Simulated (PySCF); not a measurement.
# Geometry relaxation of Si3H7F

Si3H7F, SMILES F[SiH2][SiH2][SiH3], computed with PBE0-D3(BJ)/def2-SVP geometry optimisation, gas phase (PySCF 2.14.0).

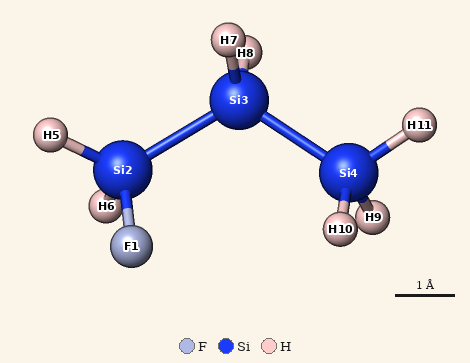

The structure as given in the input (ball-and-stick view, seen on its broad side; atoms are numbered from 1 in the order of the input).

## Input
```
{"job": {"xc": "PBE0", "basis": "def2-SVP", "d3": "d3bj", "grid": 1, "shake": 0.01, "kind": "geom"}, "charge": 0, "multiplicity": 1}
F      1.729010    -1.518230    -0.963060
Si     1.920980    -0.436510     0.235160
Si     0.010010     0.881840     0.262760
Si    -1.913210    -0.145390    -0.372010
H      3.201390     0.174270    -0.126690
H      2.136100    -1.304060     1.384030
H      0.282710     2.081070    -0.552760
H     -0.076450     1.446290     1.626510
H     -2.397700    -1.104740     0.662250
H     -1.791610    -0.889370    -1.612340
H     -3.063110     0.789010    -0.559520
```

The first line tells a small driver script what to run in PySCF; the rest is the geometry in Å.

Machine: 1 CPU thread, shared host.

Run as:
```bash
OMP_NUM_THREADS=1 python <driver script> task.json out
```

## The program's output
```
step   0  E = -971.74421444  max force = 0.022812
step   1  E = -971.75317873  max force = 0.003087
step   2  E = -971.75360105  max force = 0.002174
step   3  E = -971.75372534  max force = 0.001014
step   4  E = -971.75379929  max force = 0.000531
step   5  E = -971.75385781  max force = 0.000914
step   6  E = -971.75392669  max force = 0.001387
step   7  E = -971.75398993  max force = 0.001221
step   8  E = -971.75404154  max force = 0.000517
step   9  E = -971.75407458  max force = 0.000404
step  10  E = -971.75409012  max force = 0.000553
step  11  E = -971.75409386  max force = 0.000340
optimisation converged
```

## Trajectory as extended XYZ (Å, eV, eV/Å), 12 frames, from step=0 to step=11
```
11
Properties=species:S:1:pos:R:3:forces:R:3 step=0 energy=-26442.50693
F     1.7290   -1.5182   -0.9631   -0.3652  -0.2992  -0.5408
Si    1.9210   -0.4365    0.2352    0.0362  -0.7051  -0.6998
Si    0.0100    0.8818    0.2628    0.7432   0.6109   0.3936
Si   -1.9132   -0.1454   -0.3720   -1.1730  -0.2919   0.3603
H     3.2014    0.1743   -0.1267    0.3707   0.7162   0.1283
H     2.1361   -1.3041    1.3840   -0.0374  -0.0962   0.9267
H     0.2827    2.0811   -0.5528    0.0298   0.2506  -0.4473
H    -0.0765    1.4463    1.6265   -0.1949   0.0107   0.4415
H    -2.3977   -1.1047    0.6623    0.1816  -0.0872   0.1551
H    -1.7916   -0.8894   -1.6123    0.2775  -0.3833  -0.7341
H    -3.0631    0.7890   -0.5595    0.1316   0.2746   0.0164
11
Properties=species:S:1:pos:R:3:forces:R:3 step=1 energy=-26442.75086
F     1.5914   -1.5738   -1.0480    0.0809  -0.0036   0.0443
Si    1.8829   -0.5224    0.1689   -0.1587   0.1157   0.0162
Si    0.0560    0.9367    0.2787    0.0731   0.1364   0.0278
Si   -1.9010   -0.1761   -0.3578   -0.0477   0.0521   0.0344
H     3.1310    0.2372   -0.1289    0.0817  -0.1172  -0.0068
H     2.0183   -1.2939    1.4389    0.0680  -0.0401  -0.0400
H     0.3132    2.1286   -0.5878   -0.0248  -0.0315  -0.1252
H    -0.0644    1.4731    1.6701   -0.0404  -0.0718   0.0815
H    -2.2845   -1.1455    0.7103   -0.0004  -0.0369   0.0251
H    -1.7081   -0.9157   -1.6375    0.0358   0.0049  -0.0452
H    -2.9952    0.8261   -0.5225   -0.0676  -0.0079  -0.0122
11
Properties=species:S:1:pos:R:3:forces:R:3 step=2 energy=-26442.76235
F     1.5981   -1.5741   -1.0345   -0.0016  -0.0079  -0.0146
Si    1.8817   -0.5135    0.1750   -0.0523   0.0095  -0.0190
Si    0.0520    0.9526    0.2780    0.0611   0.1118   0.0414
Si   -1.9059   -0.1685   -0.3554   -0.0327   0.0007   0.0172
H     3.1546    0.2019   -0.1301    0.0248  -0.0190   0.0175
H     2.0266   -1.2991    1.4348    0.0119   0.0104   0.0203
H     0.2994    2.1354   -0.6079   -0.0148  -0.0481  -0.0495
H    -0.0750    1.4764    1.6770   -0.0136  -0.0452   0.0043
H    -2.2742   -1.1528    0.7079    0.0087  -0.0056  -0.0083
H    -1.6953   -0.8972   -1.6411    0.0133   0.0147  -0.0136
H    -3.0223    0.8133   -0.5194   -0.0049  -0.0214   0.0042
11
Properties=species:S:1:pos:R:3:forces:R:3 step=3 energy=-26442.76574
F     1.5848   -1.5754   -1.0275   -0.0132   0.0024  -0.0087
Si    1.8740   -0.5100    0.1767    0.0005  -0.0268  -0.0098
Si    0.0530    0.9675    0.2762    0.0201   0.0521   0.0241
Si   -1.9015   -0.1662   -0.3535    0.0046  -0.0210  -0.0009
H     3.1625    0.1795   -0.1263   -0.0029   0.0059   0.0096
H     2.0145   -1.2902    1.4413   -0.0111   0.0143   0.0149
H     0.2927    2.1384   -0.6267   -0.0054  -0.0236  -0.0131
H    -0.0754    1.4799    1.6790   -0.0001  -0.0048  -0.0133
H    -2.2509   -1.1666    0.7012    0.0074  -0.0040  -0.0102
H    -1.6781   -0.8784   -1.6472   -0.0014   0.0130  -0.0022
H    -3.0358    0.7957   -0.5090    0.0016  -0.0075   0.0097
11
Properties=species:S:1:pos:R:3:forces:R:3 step=4 energy=-26442.76775
F     1.5632   -1.5770   -1.0189   -0.0093   0.0051  -0.0001
Si    1.8631   -0.5076    0.1797    0.0251  -0.0270   0.0079
Si    0.0551    0.9845    0.2727   -0.0133  -0.0064   0.0042
Si   -1.8911   -0.1682   -0.3529    0.0216  -0.0194  -0.0099
H     3.1642    0.1592   -0.1206   -0.0114   0.0115  -0.0016
H     1.9911   -1.2776    1.4525   -0.0183   0.0054   0.0031
H     0.2874    2.1436   -0.6458    0.0029   0.0006   0.0072
H    -0.0730    1.4914    1.6767    0.0040   0.0273  -0.0159
H    -2.2162   -1.1885    0.6902    0.0064  -0.0057  -0.0076
H    -1.6596   -0.8583   -1.6573   -0.0089   0.0081   0.0005
H    -3.0445    0.7727   -0.4919    0.0011   0.0006   0.0122
11
Properties=species:S:1:pos:R:3:forces:R:3 step=5 energy=-26442.76934
F     1.5413   -1.5788   -1.0067   -0.0029   0.0029   0.0037
Si    1.8519   -0.5054    0.1856    0.0284  -0.0100   0.0206
Si    0.0566    1.0015    0.2670   -0.0280  -0.0470  -0.0093
Si   -1.8780   -0.1737   -0.3543    0.0198  -0.0071  -0.0112
H     3.1633    0.1415   -0.1129   -0.0097   0.0086  -0.0069
H     1.9625   -1.2645    1.4667   -0.0141  -0.0031  -0.0049
H     0.2830    2.1503   -0.6645    0.0094   0.0139   0.0132
H    -0.0714    1.5118    1.6689    0.0017   0.0417  -0.0126
H    -2.1738   -1.2163    0.6751    0.0068  -0.0074  -0.0044
H    -1.6449   -0.8380   -1.6717   -0.0101   0.0043  -0.0005
H    -3.0508    0.7460   -0.4688   -0.0013   0.0032   0.0123
11
Properties=species:S:1:pos:R:3:forces:R:3 step=6 energy=-26442.77122
F     1.5182   -1.5818   -0.9855    0.0035  -0.0016   0.0037
Si    1.8390   -0.5015    0.1980    0.0179   0.0154   0.0267
Si    0.0571    1.0217    0.2557   -0.0285  -0.0713  -0.0162
Si   -1.8606   -0.1841   -0.3586    0.0048   0.0108  -0.0071
H     3.1618    0.1222   -0.0983   -0.0035   0.0024  -0.0066
H     1.9234   -1.2466    1.4893   -0.0017  -0.0091  -0.0090
H     0.2784    2.1583   -0.6908    0.0155   0.0172   0.0093
H    -0.0735    1.5475    1.6510   -0.0044   0.0409  -0.0064
H    -2.1110   -1.2588    0.6494    0.0076  -0.0081  -0.0015
H    -1.6342   -0.8095   -1.6957   -0.0076   0.0012  -0.0036
H    -3.0589    0.7067   -0.4303   -0.0034   0.0022   0.0106
11
Properties=species:S:1:pos:R:3:forces:R:3 step=7 energy=-26442.77294
F     1.5057   -1.5857   -0.9573    0.0072  -0.0040   0.0023
Si    1.8297   -0.4954    0.2164   -0.0006   0.0305   0.0202
Si    0.0556    1.0378    0.2396   -0.0167  -0.0628  -0.0132
Si   -1.8458   -0.1970   -0.3659   -0.0121   0.0218  -0.0002
H     3.1616    0.1094   -0.0762    0.0028  -0.0015  -0.0012
H     1.8870   -1.2259    1.5174    0.0121  -0.0091  -0.0072
H     0.2759    2.1619   -0.7218    0.0184   0.0084  -0.0016
H    -0.0821    1.5902    1.6238   -0.0104   0.0242  -0.0002
H    -2.0423   -1.3068    0.6156    0.0062  -0.0066  -0.0005
H    -1.6370   -0.7771   -1.7256   -0.0037   0.0002  -0.0064
H    -3.0687    0.6629   -0.3816   -0.0033  -0.0010   0.0080
11
Properties=species:S:1:pos:R:3:forces:R:3 step=8 energy=-26442.77434
F     1.5106   -1.5907   -0.9240    0.0081  -0.0021   0.0023
Si    1.8266   -0.4867    0.2394   -0.0173   0.0266   0.0046
Si    0.0517    1.0457    0.2199   -0.0016  -0.0260  -0.0042
Si   -1.8381   -0.2106   -0.3753   -0.0200   0.0205   0.0059
H     3.1635    0.1091   -0.0478    0.0061  -0.0006   0.0048
H     1.8634   -1.2027    1.5491    0.0206  -0.0042  -0.0019
H     0.2768    2.1563   -0.7566    0.0166  -0.0071  -0.0133
H    -0.0981    1.6317    1.5894   -0.0128   0.0001   0.0044
H    -1.9800   -1.3548    0.5758    0.0013  -0.0040  -0.0005
H    -1.6568   -0.7435   -1.7581   -0.0001   0.0005  -0.0066
H    -3.0801    0.6204   -0.3273   -0.0011  -0.0036   0.0044
11
Properties=species:S:1:pos:R:3:forces:R:3 step=9 energy=-26442.77524
F     1.5330   -1.5950   -0.8969    0.0048   0.0021   0.0036
Si    1.8316   -0.4779    0.2589   -0.0208   0.0088  -0.0076
Si    0.0466    1.0419    0.2042    0.0069   0.0135   0.0037
Si   -1.8412   -0.2205   -0.3833   -0.0137   0.0091   0.0079
H     3.1662    0.1249   -0.0242    0.0046   0.0032   0.0070
H     1.8647   -1.1834    1.5741    0.0180   0.0014   0.0026
H     0.2811    2.1406   -0.7843    0.0093  -0.0178  -0.0179
H    -0.1162    1.6551    1.5607   -0.0095  -0.0163   0.0053
H    -1.9507   -1.3868    0.5450   -0.0026  -0.0022  -0.0014
H    -1.6857   -0.7210   -1.7815    0.0019   0.0009  -0.0035
H    -3.0898    0.5963   -0.2883    0.0009  -0.0026   0.0002
11
Properties=species:S:1:pos:R:3:forces:R:3 step=10 energy=-26442.77566
F     1.5590   -1.5975   -0.8790   -0.0003   0.0035   0.0036
Si    1.8395   -0.4704    0.2714   -0.0102  -0.0064  -0.0083
Si    0.0419    1.0330    0.1953    0.0063   0.0285   0.0069
Si   -1.8492   -0.2265   -0.3883   -0.0019  -0.0026   0.0052
H     3.1677    0.1478   -0.0103    0.0005   0.0055   0.0042
H     1.8820   -1.1688    1.5901    0.0078   0.0043   0.0036
H     0.2850    2.1212   -0.8032    0.0003  -0.0160  -0.0133
H    -0.1312    1.6610    1.5441   -0.0031  -0.0161   0.0025
H    -1.9496   -1.4031    0.5281   -0.0030  -0.0004  -0.0023
H    -1.7087   -0.7114   -1.7937    0.0021   0.0002   0.0001
H    -3.0966    0.5891   -0.2702    0.0016  -0.0005  -0.0022
11
Properties=species:S:1:pos:R:3:forces:R:3 step=11 energy=-26442.77576
F     1.5696   -1.5981   -0.8701   -0.0016   0.0013   0.0019
Si    1.8427   -0.4657    0.2767   -0.0003  -0.0070  -0.0026
Si    0.0391    1.0295    0.1925    0.0018   0.0175   0.0059
Si   -1.8522   -0.2303   -0.3899    0.0030  -0.0052   0.0012
H     3.1669    0.1610   -0.0059   -0.0013   0.0042   0.0002
H     1.8928   -1.1592    1.5979    0.0008   0.0036   0.0022
H     0.2847    2.1102   -0.8135   -0.0033  -0.0069  -0.0057
H    -0.1384    1.6613    1.5388    0.0004  -0.0063  -0.0007
H    -1.9518   -1.4105    0.5219   -0.0021   0.0003  -0.0013
H    -1.7148   -0.7093   -1.7977    0.0014  -0.0012   0.0012
H    -3.0990    0.5855   -0.2664    0.0012  -0.0002  -0.0023
```

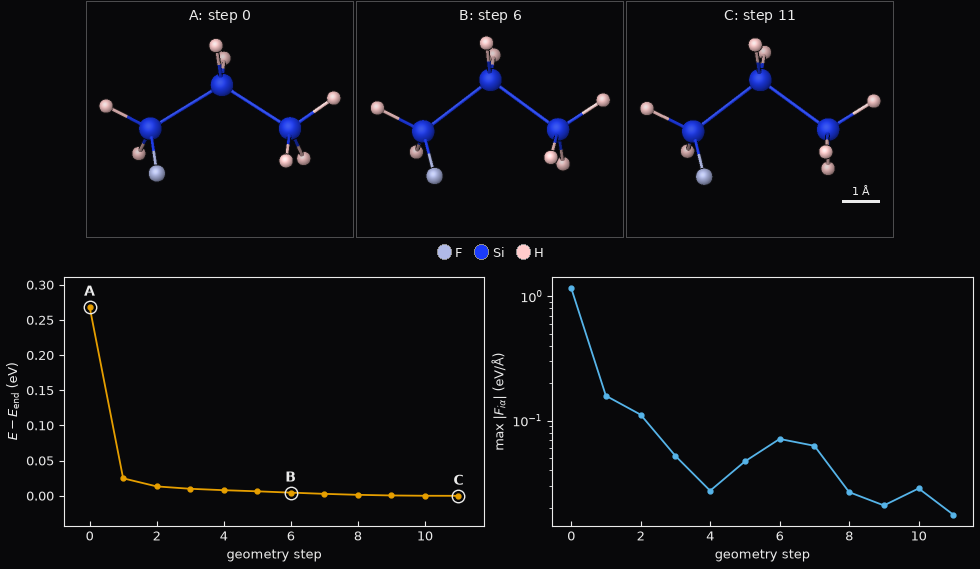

Frames of the relaxation (ball-and-stick view, seen at a tilt) above the curves, on which the letters mark them (steps are counted from 0).

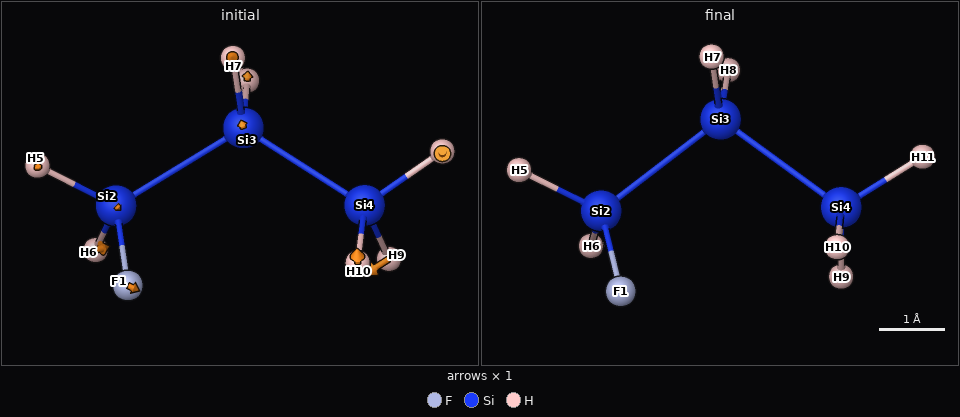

Before (left) and after (right) the relaxation, at one scale (ball-and-stick view, seen at a tilt). The orange arrows give the displacements, at true length. The energy falls by 0.269 eV in 11 geometry steps. The largest force component goes from 1.2 to 0.018 eV/Å. The atom that moves furthest after the best rigid fit is H9 (0.53 Å). By element the largest moves are H 0.53 Å, F 0.22 Å, Si 0.16 Å. Among the contacts that change: Si3–Si4 2.271 → 2.346 Å, Si4–H10 1.451 → 1.493 Å, Si2–H5 1.464 → 1.492 Å, Si2–Si3 2.322 → 2.344 Å. Among the angles that change: Si2–Si3–Si4 115.9° → 106.7°, H7–Si3–H8 102.1° → 108.6°, F1–Si2–H5 101.5° → 107.8°. (Atoms are counted from 1 in the order of the input.)

## Summary

| quantity | value |
| --- | --- |
| outcome | converged |
| total energy | −971.754094 hartree |
| dipole moment | 1.35 D |
| point group | C1 |
| wall time | 41 s |
| peak memory | 0.42 GiB |

Hardware used: one thread of Arm Neoverse V1. The machine was shared with other jobs.
